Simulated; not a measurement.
# Layer-resolved density of states of B/Ag(100)

The density of states of B/Ag(100), projected onto the atoms of each layer (PBE, 5 × 5 k-points in the plane). Symbols along the top name the layers, the dashed line is the Fermi level. The brightest or darkest 1 % of values share one colour.

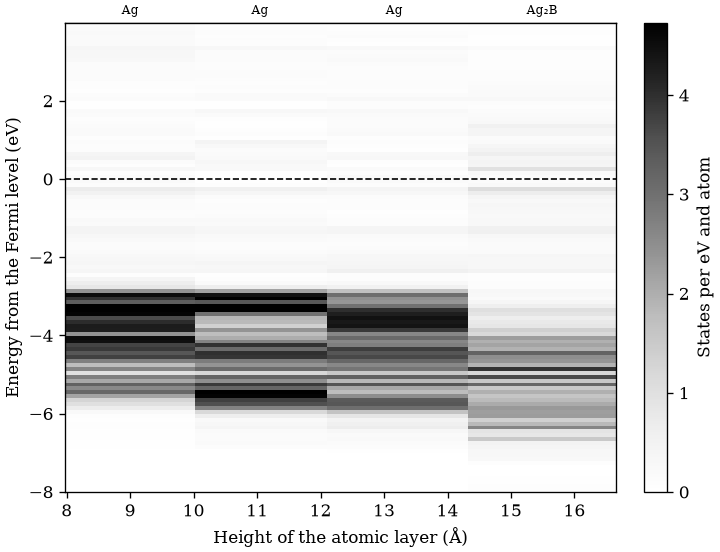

The filled Ag₂B states in this window gather around −4.7 eV: 45 % of them lie within 0.75 eV of it. Within 1 eV of the Fermi level the Ag₂B layer at 15.5 Å has the most states, 0.42 per eV and atom, and the Ag layer at 13.2 Å the fewest, 0.16. There is one B atom to 16.7 Å² of surface. B sits on the upper face alone, in hollows; whether it would rather sit elsewhere isn't told here. The lower face is bare.

Values given without a source come from calculations.

Measured cost: 2.9 min on 4 threads of Arm Neoverse V2, shared host (relaxation of atoms and DOS, PBE, Ag8B, 18 atoms, k-mesh 5×5×1, cutoff 420 eV).
